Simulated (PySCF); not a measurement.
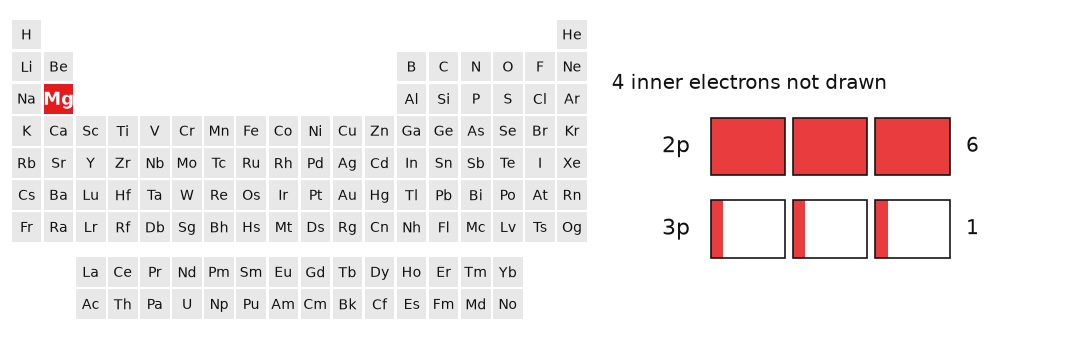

**Figure 1.** Left, the place of magnesium in the periodic table; right, the outer shells of the nominal configuration: a box for each of the 2l + 1 orbitals, shaded by the share of the shell that is filled, with the electron count at the right.

# Atomic calculation for Mg⁺

System: Mg⁺, configuration 1s2 2s2 2p6 3p1, multiplicity 2.
Method: unrestricted HF, aug-cc-pCVTZ-DK plus 1 even-tempered diffuse shell per l, spin-free X2C-1e, Gaussian nucleus (PySCF).

Key numbers:

- outcome: converged
- total energy: −199.518549 hartree
- ⟨S²⟩: 0.750
- ⟨L²⟩: 2.00
- SCF iterations: 4
- hardware: 1 CPU thread, shared host
- CPU time: 3 s (integrals apart)

Notes:

This is not the ground configuration of the species.

Input:
```python
from pyscf import gto, scf, dft, mp, cc
import basis_set_exchange as bse
mol = gto.M(atom="Mg 0 0 0", charge=1, spin=1, symmetry="D2h",
            basis=gto.basis.parse(bse.get_basis("aug-cc-pCVTZ-DK", elements=["Mg"], fmt="nwchem", augment_diffuse=1)),
            nucmod="G")
mf = scf.UHF(mol).sfx2c1e()
mf.irrep_nelec = {'Ag': (2, 2), 'B1u': (1, 1), 'B2u': (2, 1), 'B3u': (1, 1)}
mf.kernel()
```

The script is an equivalent of what the driver set up; the driver started from orbitals of its own, so the log can be shorter than this script's would be, and it computed the properties (radii, ⟨L²⟩, response) afterwards. It held the occupations shell by shell, which the script's counts by irreducible representation don't always enforce.

The program's output (extracts):
```
damping factor = 0
level_shift factor = 0
DIIS = <class 'pyscf.scf.diis.CDIIS'>
diis_start_cycle = 1
diis_space = 10
diis_damp = 0
SCF conv_tol = 1e-09
SCF conv_tol_grad = None
number electrons alpha = 6  beta = 5
cycle= 1 E= -199.518548295727  delta_E= -2.56e-05  |g|= 0.00118  |ddm|= 0.00376
cycle= 2 E= -199.518548557116  delta_E= -2.61e-07  |g|= 0.000155  |ddm|= 0.00218
cycle= 3 E= -199.518548563282  delta_E= -6.17e-09  |g|= 1.25e-05  |ddm|= 0.0011
cycle= 4 E= -199.518548563489  delta_E= -2.07e-10  |g|= 2.97e-06  |ddm|= 0.00035
converged SCF energy = -199.518548563489  <S^2> = 0.75001398  2S+1 = 2.000014
```

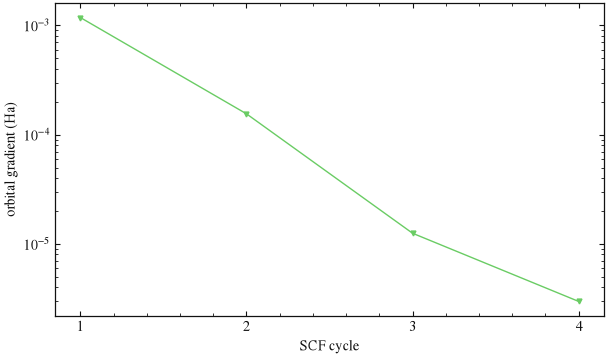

**Figure 2.** Convergence: orbital gradient against the SCF cycle. The residual falls at every step. It goes from 0.0012 to 3.0×10⁻⁶ in 4 steps.

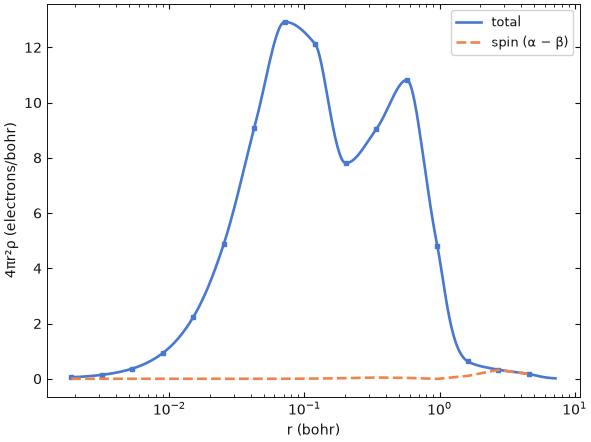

**Figure 3.** Spherically averaged radial density 4πr²ρ of the mean field and its spin part; markers are the stored points, which are sparse, and the line is a monotone interpolation between them. The largest stored value is 12.9 electrons/bohr at r = 0.071 bohr. Root-mean-square radii of the shells: 1s 0.151, 2s 0.755, 2p 0.769, 3p 3.77 bohr.
